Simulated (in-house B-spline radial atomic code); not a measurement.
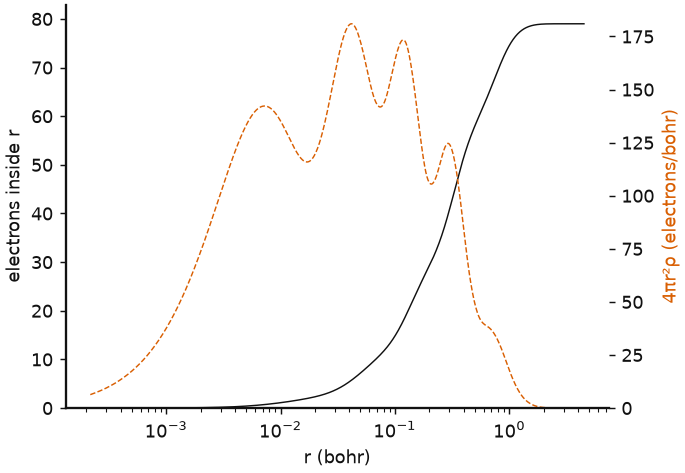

System: U¹³⁺ (Z = 92, 79 electrons), configuration [Xe] 4f14 5d10 6s1 (high spin). Level of theory: scalar-relativistic (spin-free one-electron X2C) PW91, spin-polarised, spherical fractional occupations, Fermi nucleus, basis-set limit. Computed with an in-house B-spline radial code. Radial functions and radii carry no picture-change correction.

The plot shows the number of electrons inside radius r (solid) and the radial density 4πr²ρ (dashed).

Describe it and give its main numbers.

Answer. The count levels off at 79 electrons. Half of them lie within 0.290 bohr, 90 % within 0.853 bohr and 99 % within 1.41 bohr. The radial density has minima at 0.017, 0.074 and 0.21 bohr, where the count stands at 2.0, 10.9 and 30.0; these part the shells that the density resolves.

The calculation behind this took 0.36 s of wall time on one thread (processor not recorded).
